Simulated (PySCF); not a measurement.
# Run report: BeK, single-point calculation

- system: BeK, multiplicity 2
- method: UKS-m06/def2-tzvp (PySCF 2.14.0)

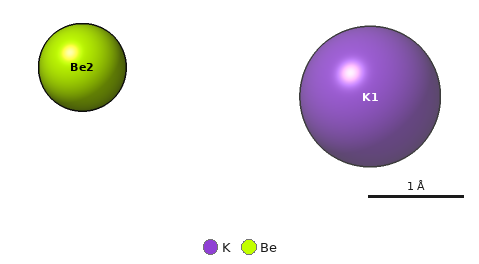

Fig. 1: The structure (ball-and-stick view, seen at a tilt; atoms are numbered from 1 in the order of the input).

Input file
```python
from pyscf import gto, dft

mol = gto.M(
    atom='K 0 0 0; Be 0 0 3.341',
    basis='def2-tzvp',
    charge=0,
    spin=1,
    verbose=3,
)
mf = dft.UKS(mol, xc='m06')
mf = mf.density_fit(auxbasis='def2-universal-jkfit')
mf = mf.newton()
mf.kernel()
mf.dip_moment()
print('orbital energies (hartree):', [e[max(0, n-3):n+3].round(4) for e, n in zip(mf.mo_energy, mol.nelec)])
```

Machine: 1 CPU thread, shared host.

Launched with:
```bash
OMP_NUM_THREADS=1 python input.py
```

Output
```
WARN: HOMO -0.0849913529995501 >= LUMO -0.084991352999551

converged SCF energy = -614.550169914464  <S^2> = 0.75709772  2S+1 = 2.0070852
Dipole moment(X, Y, Z, Debye):  0.00000, -0.00000, -3.50337
orbital energies (hartree): [array([-0.7645, -0.2225, -0.1008, -0.0398, -0.0287, -0.0287]), array([-0.7653, -0.7631, -0.2099, -0.0405, -0.0238, -0.0238])]
```

Summary

| quantity | value |
| --- | --- |
| outcome | converged |
| SCF energy | −614.550170 hartree |
| ⟨S²⟩ | 0.757 |
| dipole moment | 3.50 D |
| wall time | 5.1 s |

Hardware: one thread of Intel Xeon Gold 6455B. The machine was shared with other jobs.
